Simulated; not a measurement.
## Br on Ag(111), bridge start, 2x2 cell: photoemission fingerprints

Aim: how the adsorbate changes the work function, the valence spectrum and the core levels in Br on Ag(111), bridge start, 2x2 cell.

Main program and level: unnamed code; DFT, PBE, plane-wave PAW, scalar-relativistic; PAW set soft_1, in the first sound run; inputs show where later runs differ.

## (1) Set-up

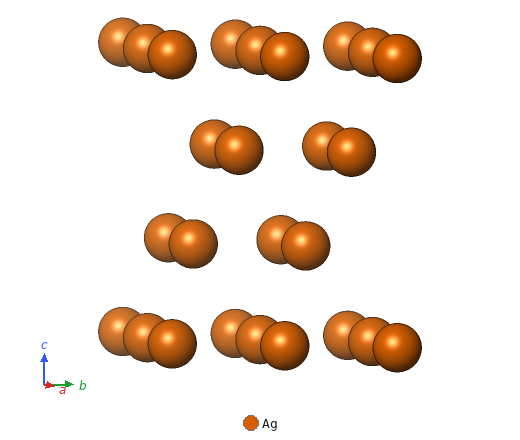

The cell as given, from the side, with the c axis up (silver orange). 2×2×1 cells are drawn. Some periodic images of atoms are drawn too.

The cell holds 4 atoms: 4 Ag. Its edges and angles: a = 2.934 Å, b = 2.934 Å, c = 22.188 Å, α = 90.0°, β = 90.0°, γ = 60.0°. It derives from Ag. Vacuum lies along c.

## (2) The clean face

The clean face is the reference for what the added atoms change.

input.yaml reads:

```yaml
crystal:
  lattice:
    - [2.9344931419, 0.0, 0.0]
    - [1.467246571, 2.5413456081, 0.0]
    - [0.0, 0.0, 22.1880108514]
  atoms:
    - { symbol: Ag, position: [0.0, 0.0, 0.661979614] }
    - { symbol: Ag, position: [0.666666667, 0.666666667, 0.553993205] }
    - { symbol: Ag, position: [0.333333333, 0.333333333, 0.446006795] }
    - { symbol: Ag, position: [0.0, 0.0, 0.338020386] }
kpoints:
  mp_grid: { grid: [18, 18, 1] }
scf:
  occupations: { method: fermi_dirac, width: 0.05 }
  n_extra_bands: 12
hamiltonian:
  xc: pbe
  pseudopotentials: { kind: paw, paw: { folder: soft_1 } }
output:
  forces: true
  write_potential: true
  volumetric_format: []
  dos:
    projected: true
    de: 0.05
    e_range: [-30, 12]
    method: { smearing: { sigma: 0.1, scheme: gaussian } }
efield:
  axis: 3
  dipole_correction: true
relax:
  f_tol: 0.03
  max_steps: 50
  constraints: [{ sites: [2, 3] }]
```

Command:

```sh
$ dft run input.yaml --threads 8 --pin off --max-ram 40960MiB --backend cuda --events-out ev --progress --plain --runs-dir out
```

Numbers of over 12 decimals in the logs are rounded to 6 here.

Log:

```text
The last accepted step is kept in <dir> (removed where the run ends without a failure and the disk answers)
scf.n_extra_bands = 12 over 38 filled bands (N_el = 76.0): the run solves 50 bands
Engine: dft, aarch64-unknown-linux-gnu
Pseudopotentials: kind: paw
Pseudopotential: Ag, paw, valence charge 19, recommended cutoff 420 eV (normal), soft_1/Ag.paw
Functional definition: PBE
  parameter kappa = 0.804
  parameter beta = 0.066725
  exchange = pbe_x(kappa = kappa, mu = beta*pi^2/3)
  correlation = pbe_c(beta = beta)
[...]
Crystal: 4 atoms, lattice volume = 165.468 Å³
Basis set: ecut = 420 eV, 3207 PW (Γ), exchange–correlation on 40×40×300 points (8 copies of the dense FFT grid, shifted against one another)
Bands: 50, of which v1, the nominal top of the filled ones, is band 38 counted from 1 (37 counted from 0)
Symmetry: 6 space group operations
k-points: 37 of 324 (time reversal used)
Non-local potential: Ag, projectors of the file, l = 0: 3, l = 1: 2, l = 2: 2, l = 3: 1
PAW form: soft (Blöchl's): semilocal exchange-correlation on the pseudo side does not see the compensation charge
PAW one-centre angular grid: Ag, 590 points (default); XC on 64 Gauss nodes
Initial density: superposition of atomic densities (neutral atoms: chi_scale 0, normalization atom)
Initial wavefunctions: pseudopotential atomic-orbital guess
[...]
Functional: x = pbe(κ = 0.804, μ = 0.219515), c = pbe(β = 0.066725)
SCF iter   1: F=—  HF=-30362.546406 eV  |F-HF|=—  |Δ(HF+E_count)|=         —  Δρ=3.96e-2  dr2=3.02e0  ethr=3.10e-3  p=0.000 e·Å  D=1.18e-13 V/Å  ΔV_dip=-0.00 eV  dr2_dipole=3.09e-9  V_vac-E_F(+/−)=4.65/4.65 eV  ⟨swp⟩=7.5  Hψ=8021  notcnv=0  defer=73
efield: sawtooth ramp at fractional position 0.9500 (placed from the atoms, in the widest stretch of the axis that holds none; the zero of the levels goes with the place), width 0.1000; the density the first Hamiltonian is built on has a dipole p = 0.000 e·Å; the dipole correction subtracts the counter field D = 1.18e-13 V/Å, which shifts the + side's vacuum level by -0.00 eV against the − side's; the planar-averaged density in the ramp window peaks in size at 7.0e-6 e/Å³
preconditioner: auto → LDOS  [metal: Δε(μ)=0.042 eV  Ē_g=10.376 eV  σ=0.050 eV  W_gap=0.20  n_scr=16 (ndim 8)  ℏωp=19.1 eV  f_vac=0.530  D(μ)=1.59/eV (n_scr^D=8)  β→1.0]
SCF iter   2: F=—  HF=-30363.002445 eV  |F-HF|=—  |Δ(HF+E_count)|=   4.56e-1  Δρ=5.53e-2  dr2=4.16e0  ethr=3.10e-3  p=-0.000 e·Å  D=-2.34e-6 V/Å  ΔV_dip=0.00 eV  dr2_dipole=4.89e-8  V_vac-E_F(+/−)=4.55/4.55 eV  ⟨swp⟩=2.8  Hψ=4119  notcnv=0  defer=185
[...]
SCF iter   6: F=-30361.767551 eV  HF=-30361.767556 eV  |F-HF|=4.96e-6  |Δ(HF+E_count)|=   2.70e-5  Δρ=9.91e-5  dr2=1.79e-5  ethr=2.96e-8  p=0.000 e·Å  D=5.30e-7 V/Å  ΔV_dip=-0.00 eV  dr2_dipole=2.49e-11  V_vac-E_F(+/−)=4.50/4.50 eV  ⟨swp⟩=16.2  Hψ=17261  notcnv=0
SCF 1 converged in 6 iterations: F = -30361.767551 eV  dr2 = 1.79e-5
  greatest PAW one-centre occupation: 1.001 electrons in one spin orbital (limit 2), on the Ag atom at site 1 (counted from 0), in its partial waves of l = 0
relax step   1: F+E_penalty+E_count = -30361.76755093 eV  Δ(F+E_penalty+E_count) = +0.000e0 eV  max|allowed force component| = 4.263e-2 eV/Å  Δτ_max = 0.0000 Å  (6 SCF iters, dr2 threshold 2.25e-5 eV, accepted)
[...]
iter 1 solved again at ethr=1.04e-5 eV; its pass at ethr=3.10e-3 eV (dr2=7.87e-3 eV) is discarded
SCF iter   1: F=—  HF=-30361.768122 eV  |F-HF|=—  |Δ(HF+E_count)|=         —  Δρ=1.90e-3  dr2=6.03e-3  ethr=1.04e-5  p=0.000 e·Å  D=4.82e-7 V/Å  ΔV_dip=-0.00 eV  dr2_dipole=1.63e-5  V_vac-E_F(+/−)=4.49/4.49 eV  ⟨swp⟩=2.1  Hψ=6530  notcnv=0  defer=181
efield: sawtooth ramp at fractional position 0.9500 (handed on by an earlier solve), width 0.1000; the density the first Hamiltonian is built on has a dipole p = 0.000 e·Å; the dipole correction subtracts the counter field D = 4.82e-7 V/Å, which shifts the + side's vacuum level by -0.00 eV against the − side's; the planar-averaged density in the ramp window peaks in size at 7.6e-6 e/Å³
[...]
SCF 2 converged in 7 iterations: F = -30361.768053 eV  dr2 = 1.56e-8
[...]
relax step   2: F+E_penalty+E_count = -30361.76805330 eV  Δ(F+E_penalty+E_count) = -5.024e-4 eV  max|allowed force component| = 6.600e-2 eV/Å  Δτ_max = 0.0718 Å  (7 SCF iters, accepted)
[...]
SCF 3 converged in 6 iterations: F = -30361.769017 eV  dr2 = 2.42e-8
relax step   3: F+E_penalty+E_count = -30361.76901670 eV  Δ(F+E_penalty+E_count) = -9.634e-4 eV  max|allowed force component| = 5.064e-3 eV/Å  Δτ_max = 0.0285 Å  (6 SCF iters, accepted)
[...]
SCF converged after 6 iterations
Free energy (F): -30361.769017 eV
Harris-Foulkes:  -30361.769017 eV  (|F-HF|=1.13e-8)
Internal energy: -30361.758090 eV  (E = F + TS)
E sigma→0 (E₀):  -30361.763553 eV
Entropy (-TS):   -0.010927 eV (-2.732 meV/atom)
Fermi energy:    4.485186 eV
Dipole field:    D = 0.000228 V/Å  (p = 0.000208 e·Å, saw-weighted, corrected)
Work function:   Φ+ = 4.4881 eV   Φ− = 4.4931 eV
Levels:          The Fermi level and band energies are counted from a zero that moves with the ramp; work functions are not
--- Per-component energies (eV) ---
  E_band       = -1897.029474
  E_kinetic    = 1869.779885
  E_local      = -96157.169530  (includes V_loc(G=0)·N_el)
  E_nonlocal   = 127.654395
  E_hartree    = 47534.216945
  E_xc         = -634.063970
  E_vxc        = -802.197060  (∫ρ·V_xc dr)
  E_paw        = -15823.262388  (= ΣΔE_a)
  E_vpaw       = -2003.539075  (= ΣTr[D̂ρ^β])
  E_aug_tail   = 0.001589  (compensation charges beyond the density's cutoff)
  E_efield     = 0.000000  (sawtooth field / dipole correction)
  E_vefield    = 0.000315  (∫n·V_field dr)
  E_ewald      = 32721.084984
  E_smearing   = -0.010927  (= −TS)
  E_closure    = -0.000000  (closes the sum)
  Σ components = -30361.769017   (vs F -30361.769017, Δ=0.00e0)
--- Forces (eV/Å), atoms counted from 1 ---
  atom   1  Ag    -0.00000000     0.00000000    -0.00225666
  atom   2  Ag    -0.00000000     0.00000000     0.00506385
  atom   3  Ag     0.00000000    -0.00000000    -0.03921937
  atom   4  Ag     0.00000000     0.00000000     0.03637943
  max |Σ_I F_I| component: 3.28e-5 eV/Å
--- Band table (eV; the first three rows and the last of 37) ---
  k-point 0: bands = [... 34 lower, 1.2640, 1.2775, 1.2775, 1.5088, 1.5088, 3.6055, 4.8518, 8.5877, ... 8 higher]
  k-point 1: bands = [... 34 lower, 1.2177, 1.2376, 1.2772, 1.5116, 1.6674, 3.7217, 5.0219, 8.6461, ... 8 higher]
  k-point 2: bands = [... 34 lower, 1.0553, 1.1816, 1.2761, 1.5191, 1.9958, 4.0346, 5.4835, 8.8216, ... 8 higher]
  k-point 36: bands = [... 34 lower, 1.4483, 1.4498, 7.7216, 7.8933, 7.8952, 8.6880, 8.6911, 8.9941, ... 8 higher]
--- Relaxed structure (3 steps of the walk, 3 accepted, 0 SCFs on fresh bases) ---
  F+E_penalty+E_count = -30361.76901670 eV   max|allowed force component| = 5.064e-3 eV/Å
  atoms:
    - { symbol: Ag, position: [1.0925880800291961e-18, -1.0925880800291965e-18, 0.660027] }
    - { symbol: Ag, position: [0.666667, 0.666667, 0.552668] }
    - { symbol: Ag, position: [0.333333, 0.333333, 0.446006795] }
    - { symbol: Ag, position: [0.0, 0.0, 0.338020386] }
```

The job ended after 3.5 s (1 × NVIDIA GB200 with 8 threads of Arm Neoverse V2, shared host; peak memory 1.2 GiB).

The steps of the relaxation:

| step | energy less that of the first step (eV) | largest force component (eV/Å) |
| --- | --- | --- |
| 1 | 0.0000 | 0.0426 |
| 2 | -0.0005 | 0.0660 |
| 3 | -0.0015 | 0.0051 |

Forces are held to the 6 operations that the run works with; a distortion that breaks them can't arise in this run.

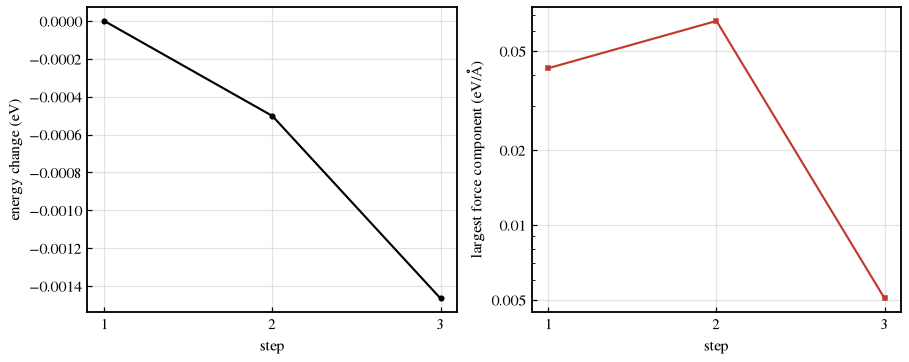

Energy and largest force along the relaxation.

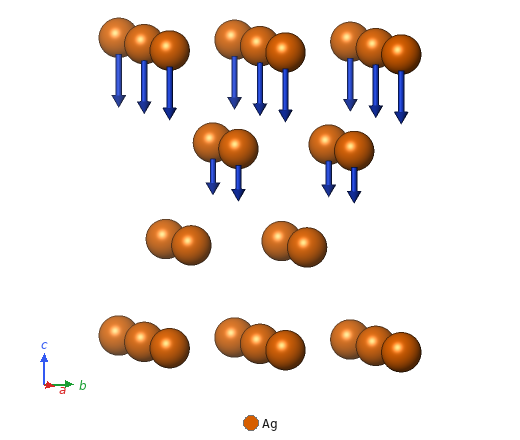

Displacements in the relaxation, exaggerated; the longest in the cell stands for 0.04 Å. 2×2×1 cells are drawn. Some periodic images of atoms are drawn too.

The atoms that moved most (Å):

| atom | dx | dy | dz | length |
| --- | --- | --- | --- | --- |
| Ag1 | 0.000 | 0.000 | -0.043 | 0.043 |
| Ag2 | 0.000 | 0.000 | -0.029 | 0.029 |

The relaxed structure:

```cif
data_structure
_symmetry_space_group_name_H-M 'P 1'
_symmetry_Int_Tables_number 1
_cell_length_a 2.9345
_cell_length_b 2.9345
_cell_length_c 22.1880
_cell_angle_alpha 90.000
_cell_angle_beta 90.000
_cell_angle_gamma 60.000
_cell_volume 165.47
loop_
_atom_site_label
_atom_site_type_symbol
_atom_site_fract_x
_atom_site_fract_y
_atom_site_fract_z
_atom_site_occupancy
Ag1 Ag 0.00000 0.00000 0.66003 1
Ag2 Ag 0.66667 0.66667 0.55267 1
Ag3 Ag 0.33333 0.33333 0.44601 1
Ag4 Ag 0.00000 0.00000 0.33802 1
```

This step gave:

```yaml
free_energy: -30361.7690 eV
energy_at_zero_smearing: -30361.7636 eV
smearing_term_ts: 0.01093 eV
fermi_energy: 4.485 eV
symmetry_operations: 6
zero_of_energy: Fermi level
share_of_occupied_states_in_no_projected_shell: 0.0094 of the occupied states in the window
dos_at_the_fermi_level: 1.374 states/eV/cell
work_function_upper_face: 4.487 eV
work_function_lower_face: 4.494 eV
```

The DOS has structure finer than the step of the table below, so its rows give means over 1 eV, whole bins alone (the curve runs from -8.82 to 9.18 eV). Peaks (eV: height): total -5.5: 12.4, -4.4: 18.9, -3.0: 17.3, 7.8: 4.05; Ag 4d -4.4: 18.4, -3.0: 17.0; Ag 5s -5.8: 1.52, -1.3: 1.00, -0.6: 1.10, 0.9: 1.45; Ag 5p* 7.8: 3.65, 8.3: 3.76, 8.5: 3.31, 9.1: 3.77.

* holds the states left over by the projection beside any projected weight of its own. The DOS by E, zero at the Fermi level; means over each step; values in states/eV/cell:

| E (eV) | total | Ag 4d | Ag 5s | Ag 5p* |
| --- | --- | --- | --- | --- |
| -8 | 0 | 0 | 0 | 0 |
| -7 | 0.188 | 0.00325 | 0.183 | 0.00174 |
| -6 | 4.61 | 3.68 | 0.904 | 0.0229 |
| -5 | 11.1 | 10.4 | 0.605 | 0.0736 |
| -4 | 14.4 | 13.9 | 0.414 | 0.0957 |
| -3 | 11.2 | 10.8 | 0.323 | 0.0361 |
| -2 | 0.918 | 0.371 | 0.515 | 0.0326 |
| -1 | 1.01 | 0.245 | 0.678 | 0.0912 |
| 0 | 1.13 | 0.167 | 0.721 | 0.240 |
| 1 | 1.31 | 0.115 | 0.669 | 0.527 |
| 2 | 1.37 | 0.0775 | 0.551 | 0.743 |
| 3 | 1.03 | 0.0351 | 0.264 | 0.734 |
| 4 | 1.39 | 0.0462 | 0.435 | 0.911 |
| 5 | 2.30 | 0.0421 | 0.645 | 1.61 |
| 6 | 2.58 | 0.0221 | 0.327 | 2.23 |
| 7 | 2.39 | 0.0149 | 0.194 | 2.18 |
| 8 | 3.09 | 0.0152 | 0.225 | 2.85 |

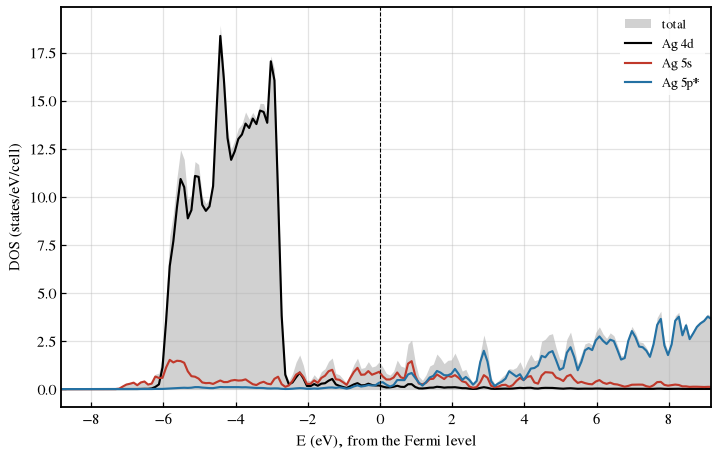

DOS against E.

Maxima picked by a test of local sharpness, so broad peaks and shoulders can be missing; peaks within 0.45 eV of a curve's cut are left out. Valence peaks, by row:

| photon energy (eV) | binding energy (eV) | height (% of the maximum within 13 eV) | main shell | its share (%) |
| --- | --- | --- | --- | --- |
| 21.2 | 4.3 | 95.83 | Ag 4d | 99.95 |
| 21.2 | 3.4 | 100 | Ag 4d | 99.96 |
| 100 | 3.45 | 100 | Ag 4d | 99.24 |
| 100 | 0.6 | 4.189 | Ag 4d | 58.5 |
| 1487 | 4.3 | 97.62 | Ag 4d | 99.57 |
| 1487 | 3.3 | 100 | Ag 4d | 99.65 |
| 5950 | 4.35 | 98.42 | Ag 4d | 97.56 |
| 5950 | 3.25 | 100 | Ag 4d | 98 |
| 5950 | 1.45 | 8.453 | Ag 4d | 52.36 |
| 5950 | 0.55 | 7.495 | Ag 5s | 62.43 |
| 9252 | 4.35 | 98.88 | Ag 4d | 95.24 |
| 9252 | 3.25 | 100 | Ag 4d | 96.08 |
| 9252 | 1.4 | 12.31 | Ag 5s | 64.46 |
| 9252 | 0.55 | 12.09 | Ag 5s | 76.45 |

The planar mean, electrostatic potential oscillates, so the rows of the table below give means over windows of 2 Å about each position, cut where the curve ends. Its maxima inside the range that stand out by 2 % of the span (Å: eV): 8.7: 1.06, 11.1: 0.938, 13.5: 1.01. Its minima: 7.4: -9.57, 9.9: -9.72, 12.3: -9.73, 14.6: -9.58.

From the Fermi level. Planar mean, electrostatic potential against z; means over each step:

| z (Å) | planar mean, electrostatic potential (eV) |
| --- | --- |
| 0 | 4.49 |
| 2 | 4.49 |
| 4 | 4.48 |
| 6 | 1.88 |
| 8 | -5.25 |
| 10 | -6.33 |
| 12 | -6.08 |
| 14 | -4.88 |
| 16 | 0.968 |
| 18 | 4.47 |
| 20 | 4.49 |
| 22 | 4.49 |

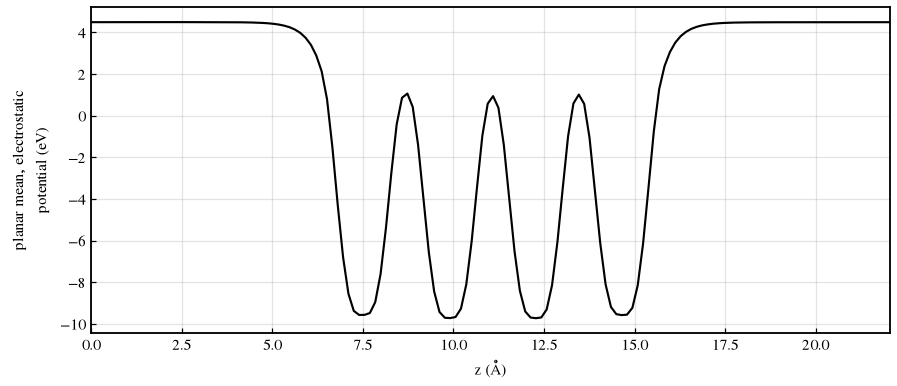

Planar mean, electrostatic potential, plotted against z.

Recipe: projected DOS times atomic cross section and asymmetry factor (linear light, 54.7° from the polarisation), occupied states only, Fermi edge at 300 K, a Lorentzian width of 0.05 eV growing by 0.05 eV per eV of binding energy, and a resolution of 0.35 eV. Each atom is damped by exp[−depth/(λ cos θ)], θ = 75° from the normal, λ from the universal curve. Curves are cut 10 eV under the photon energy, above any shell that the free atom's threshold puts out of reach, or at the lower edge of the window: 8.8 eV at 21.2 eV, 8.8 eV at 100 eV, 8.8 eV at 1486.7 eV, 8.8 eV at 5950 eV and 8.8 eV at 9251.7 eV. Matrix elements of the solid and inelastic losses aren't modelled, nor non-dipole terms, which matter above 3 keV.

Share of each shell in the spectrum's area (%), by photon energy:

| shell | 21.2 eV | 100 eV | 1486.7 eV | 5950 eV | 9251.7 eV |
| --- | --- | --- | --- | --- | --- |
| Ag 5s | 0.1 | 2.7 | 1.3 | 7.3 | 13.7 |
| Ag 4d | 99.9 | 97.2 | 98.6 | 92.5 | 86.0 |

Cross sections used, in Mb an electron:

| shell | 21.2 eV | 100 eV | 1486.7 eV | 5950 eV | 9251.7 eV |
| --- | --- | --- | --- | --- | --- |
| Ag 5s | 0.011 | 0.015 | 2.7e-4 | 1.9e-5 | 7.7e-6 |
| Ag 4d | 1.9 | 0.054 | 0.0021 | 2.5e-5 | 4.9e-6 |

At the Fermi level the DOS is 1.37 states/eV a cell.

(Part 1 of 5 ends here.)

[Logs are printed without paths, hosts, clocks, repeated set-up lines and the standing remarks that a program may print on its own settings, such as how far it seeks lower states.]

[Hosts, paths, dates, database ids (printed as entryN), source tags and the programs' standing remarks are cut or masked in the printed files.]

[Maps of the electrostatic potential energy from the program leave out the sawtooth potential of an applied field or a dipole correction, so their vacuum need not be flat; work functions include it.]
